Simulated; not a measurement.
# Filling a jellium sphere with rs = 5.11 bohr, 20 to 24 electrons, part 2 of 2

a radial solver, non-relativistic spin-polarised Kohn-Sham, PBEsol, spherically averaged shells. The steps go on from the part before.

## 6. N = 24

Trying: add 1f up. Settings:

```ini
kind = jellium
xc = PBESOL
rs = 5.11  # bohr
electrons = 24
background = 24  # e
configuration = 1s2 1p6 1d10 2s2 1f(up 4, down 0)
```

Main fields of the result record, rounded:

```text
{
  "status": "converged",
  "energy_total [hartree]": -1.61118997,
  "energy_kinetic [hartree]": 1.006371,
  "energy_external [hartree]": -46.6569,
  "energy_hartree [hartree]": 23.23586,
  "energy_xc [hartree]": -2.643258,
  "energy_background [hartree]": 23.44674,
  "orbitals [level, occupation, hartree, mean radius in bohr]": [
    ["1s up", 1, -0.142014, 9.59884],
    ["1p up", 3, -0.128091, 10.8894],
    ["1d up", 5, -0.108867, 11.7755],
    ["2s up", 1, -0.0936272, 8.84917],
    ["1f up", 4, -0.085206, 12.5146],
    ["1s down", 1, -0.13886, 8.97403],
    ["1p down", 3, -0.122823, 10.502],
    ["1d down", 5, -0.102099, 11.5365],
    ["2s down", 1, -0.0904725, 9.1263]
  ],
  "r2_mean [bohr^2]": 134.0449,
  "mag [bohr magneton]": 4,
  "err": 1.8e-09,
  "spill_out [electrons]": 2.654831
}
```

Trying: add 1f down. Changed: configuration = 1s2 1p6 1d10 2s2 1f(up 3, down 1).

Result:

```text
{
  "status": "converged",
  "energy_total [hartree]": -1.60538355,
  "energy_kinetic [hartree]": 1.004893,
  "energy_external [hartree]": -46.65284,
  "energy_hartree [hartree]": 23.2319,
  "energy_xc [hartree]": -2.636074,
  "energy_background [hartree]": 23.44674,
  "orbitals [level, occupation, hartree, mean radius in bohr]": [
    ["1s up", 1, -0.14143, 9.44307],
    ["1p up", 3, -0.127009, 10.8031],
    ["1d up", 5, -0.10746, 11.7274],
    ["2s up", 1, -0.0933315, 8.92244],
    ["1f up", 3, -0.0835963, 12.4912],
    ["1s down", 1, -0.139864, 9.13268],
    ["1p down", 3, -0.124396, 10.6121],
    ["1d down", 5, -0.10411, 11.6103],
    ["2s down", 1, -0.0917771, 9.06179],
    ["1f down", 1, -0.0797482, 12.4243]
  ],
  "r2_mean [bohr^2]": 134.0987,
  "mag [bohr magneton]": 2,
  "err": 1.6e-09,
  "spill_out [electrons]": 2.661087
}
```

Trying: add 2p up. Changed: configuration = 1s2 1p6 1d10 2s2 1f(up 3, down 0) 2p(up 1, down 0).

Result:

```text
{
  "status": "converged",
  "energy_total [hartree]": -1.59026494,
  "energy_kinetic [hartree]": 1.006788,
  "energy_external [hartree]": -46.61381,
  "energy_hartree [hartree]": 23.19522,
  "energy_xc [hartree]": -2.625195,
  "energy_background [hartree]": 23.44674,
  "orbitals [level, occupation, hartree, mean radius in bohr]": [
    ["1s up", 1, -0.143408, 9.68027],
    ["1p up", 3, -0.129739, 10.8947],
    ["1d up", 5, -0.11053, 11.7865],
    ["2s up", 1, -0.093796, 9.05283],
    ["1f up", 3, -0.0869098, 12.5343],
    ["2p up", 1, -0.0660105, 10.6711],
    ["1s down", 1, -0.13832, 9.53894],
    ["1p down", 3, -0.124237, 10.7643],
    ["1d down", 5, -0.104557, 11.6453],
    ["2s down", 1, -0.0879281, 8.87365]
  ],
  "r2_mean [bohr^2]": 134.6861,
  "mag [bohr magneton]": 4,
  "err": 9.2e-10,
  "spill_out [electrons]": 2.827162
}
```

Trying: move 1f up to 1f down: the same state as a run above.

Trying: move 2s down to 1f up. Changed: configuration = 1s2 1p6 1d10 2s(up 1, down 0) 1f(up 5, down 0).

Result:

```text
{
  "status": "converged",
  "energy_total [hartree]": -1.60706173,
  "energy_kinetic [hartree]": 1.027884,
  "energy_external [hartree]": -46.65923,
  "energy_hartree [hartree]": 23.2404,
  "energy_xc [hartree]": -2.662854,
  "energy_background [hartree]": 23.44674,
  "orbitals [level, occupation, hartree, mean radius in bohr]": [
    ["1s up", 1, -0.145461, 8.73122],
    ["1p up", 3, -0.128684, 10.7681],
    ["1d up", 5, -0.109006, 11.7826],
    ["2s up", 1, -0.104051, 8.78462],
    ["1f up", 5, -0.0853717, 12.542],
    ["1s down", 1, -0.138343, 8.81147],
    ["1p down", 3, -0.121691, 10.2468],
    ["1d down", 5, -0.0999003, 11.3572]
  ],
  "r2_mean [bohr^2]": 133.9842,
  "mag [bohr magneton]": 6,
  "err": 7.9e-10,
  "spill_out [electrons]": 2.59633
}
```

The cation, at the same background. Changed: electrons = 23, configuration = 1s2 1p6 1d10 2s2 1f(up 3, down 0).

Result:

```text
{
  "status": "converged",
  "energy_total [hartree]": -1.49503891,
  "energy_kinetic [hartree]": 0.9752127,
  "energy_external [hartree]": -45.09339,
  "energy_hartree [hartree]": 21.71644,
  "energy_xc [hartree]": -2.540039,
  "energy_background [hartree]": 23.44674,
  "orbitals [level, occupation, hartree, mean radius in bohr]": [
    ["1s up", 1, -0.205584, 9.52455],
    ["1p up", 3, -0.191465, 10.7497],
    ["1d up", 5, -0.17175, 11.5979],
    ["2s up", 1, -0.155201, 8.65834],
    ["1f up", 3, -0.147368, 12.2984],
    ["1s down", 1, -0.202934, 9.06017],
    ["1p down", 3, -0.187231, 10.4637],
    ["1d down", 5, -0.166373, 11.4197],
    ["2s down", 1, -0.152778, 8.86286]
  ],
  "r2_mean [bohr^2]": 129.328,
  "mag [bohr magneton]": 3,
  "err": 1.4e-09,
  "spill_out [electrons]": 2.117393
}
```

The anion, at the same background. Changed: electrons = 25, configuration = 1s2 1p6 1d10 2s2 1f(up 5, down 0).

Result:

```text
{
  "status": "converged",
  "energy_total [hartree]": -1.66604775,
  "energy_kinetic [hartree]": 1.031724,
  "energy_external [hartree]": -48.17189,
  "energy_hartree [hartree]": 24.76965,
  "energy_xc [hartree]": -2.742269,
  "energy_background [hartree]": 23.44674,
  "orbitals [level, occupation, hartree, mean radius in bohr]": [
    ["1s up", 1, -0.0803649, 9.65598],
    ["1p up", 3, -0.0665826, 11.0215],
    ["1d up", 5, -0.0478031, 11.956],
    ["2s up", 1, -0.0338879, 9.08396],
    ["1f up", 5, -0.0248402, 12.7503],
    ["1s down", 1, -0.0768978, 8.87016],
    ["1p down", 3, -0.0604645, 10.5272],
    ["1d down", 5, -0.0398257, 11.6529],
    ["2s down", 1, -0.0300158, 9.42764]
  ],
  "r2_mean [bohr^2]": 139.0722,
  "mag [bohr magneton]": 5,
  "err": 1.3e-09,
  "spill_out [electrons]": 3.290281
}
```

| candidate | configuration | above the lowest (eV) |
| --- | --- | --- |
| add 1f up | 1s2 1p6 1d10 2s2 1f(up 4, down 0) | lowest |
| add 1f down | 1s2 1p6 1d10 2s2 1f(up 3, down 1) | 0.158 |
| add 2p up | 1s2 1p6 1d10 2s2 1f(up 3, down 0) 2p(up 1, down 0) | 0.569 |
| move 1f up to 1f down | 1s2 1p6 1d10 2s2 1f(up 3, down 1) | 0.158 |
| move 2s down to 1f up | 1s2 1p6 1d10 2s(up 1, down 0) 1f(up 5, down 0) | 0.112 |

The series goes on from 1s2 1p6 1d10 2s2 1f(up 4, down 0).

From the same record, its empty bound levels (hartree) and its density (bohr, e/bohr³):

```text
empty: [["2p up", -0.064116], ["1g up", -0.057861], ["2d up", -0.035169], ["1f down", -0.077419], ["2p down", -0.06082], ["1g down", -0.049454], ["2d down", -0.031192]]
r: [0.4631, 1.627, 2.791, 3.954, 5.118, 6.282, 7.445, 8.609, 9.773, 10.94, 12.1, 13.26, 14.43, 15.59, 16.76, 17.92, 19.08, 20.25, 21.41, 22.57]
n: [0.002534, 0.002391, 0.002135, 0.001857, 0.001659, 0.001614, 0.00173, 0.00194, 0.00211, 0.002089, 0.001791, 0.00128, 0.0007376, 0.000346, 0.0001374, 5.068e-05, 1.8e-05, 6.194e-06, 2.109e-06, 7.073e-07]
```

## 7. Collected

| N | configuration | unpaired | E/N (eV) | ionisation (eV) | affinity (eV) | second difference (eV) | spill-out (e) |
| --- | --- | --- | --- | --- | --- | --- | --- |
| 20 | 1s2 1p6 1d10 2s2 | 0 | -1.838 | - | 1.16 | - | 2.40 |
| 21 | 1s2 1p6 1d10 2s2 1f(up 1, down 0) | 1 | -1.829 | 2.97 | 1.26 | -0.088 | 2.47 |
| 22 | 1s2 1p6 1d10 2s2 1f(up 2, down 0) | 2 | -1.825 | 3.04 | 1.34 | -0.078 | 2.54 |
| 23 | 1s2 1p6 1d10 2s2 1f(up 3, down 0) | 3 | -1.824 | 3.10 | 1.42 | -0.071 | 2.60 |
| 24 | 1s2 1p6 1d10 2s2 1f(up 4, down 0) | 4 | -1.827 | 3.16 | 1.49 | - | 2.65 |

The second difference is E(N+1) + E(N-1) - 2E(N) of neutral clusters.

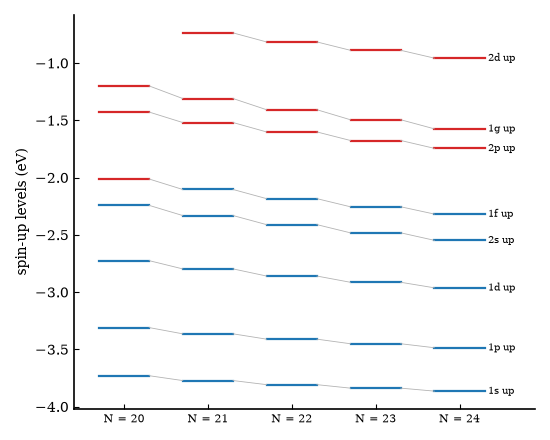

Spin-up levels of the kept configurations; wholly or partly filled blue, empty red.

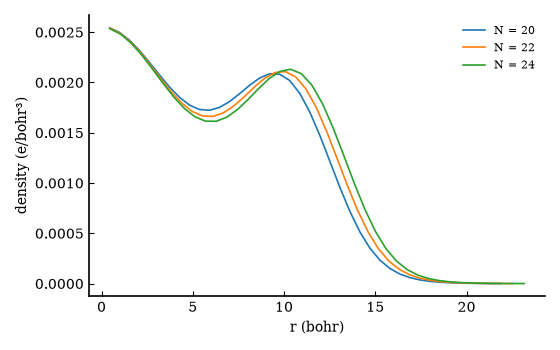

Electron densities along the radius.

## 8. What came out

This closing draws on all 2 parts.

| quantity | value |
| --- | --- |
| closed shells at N | 20 |
| largest second difference | -0.0705 eV at N = 23 (of N = 21 to 23) |
| most unpaired electrons | 4 at N = 24 |
| ionisation energies | 2.97 to 3.16 eV |
| configuration at N = 24 | 1s2 1p6 1d10 2s2 1f(up 4, down 0) |

What this shows: Shells close at N = 20. The largest moment in range is 4, first at N = 24: exchange favours parallel spins in open shells. The ions keep the filling of the neutral cluster, less or plus one electron, without a search of their own. Spherical averaging forbids deformation, and the greedy search can miss a lower configuration.
